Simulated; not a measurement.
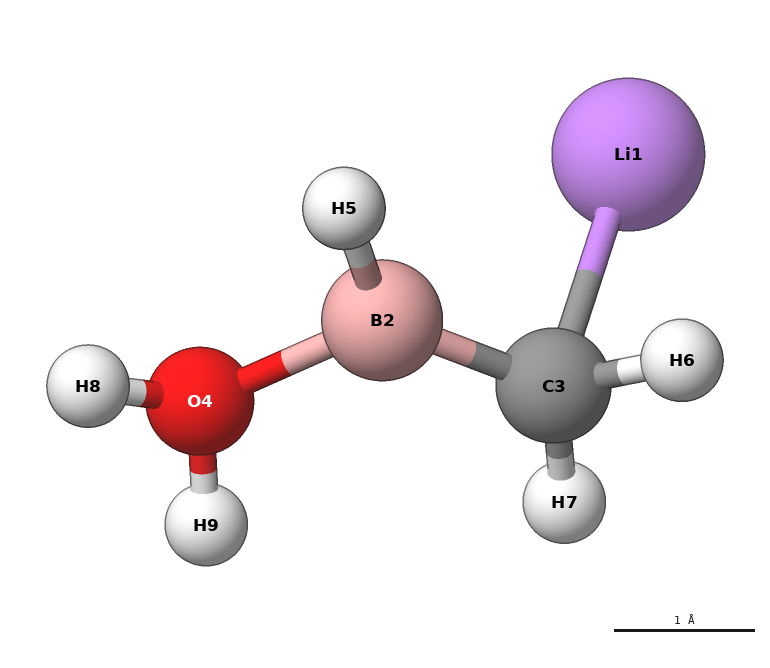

State: charge +1, singlet. Computed geometry: PBE0-D4/def2-TZVP optimisation. No frequency run is at hand to confirm it as a minimum.

**How are the neighbours of atom 2 arranged?**

B2 has 3 neighbours (C3 at 1.43, O4 at 1.54, H5 at 1.19 Å); the arrangement is trigonal planar.

**Which bond is the longest?**

Li1–C3, 2.071 Å.

**What is the dihedral angle O4–B2–C3–Li1?**

106° in size, that is anticlinal.

Time and hardware: the PBE0-D4/def2-TZVP run behind this (9 atoms in its input) took 15 s of wall time on 2 threads of Arm Neoverse V2. The host was shared, and the program was a development build.
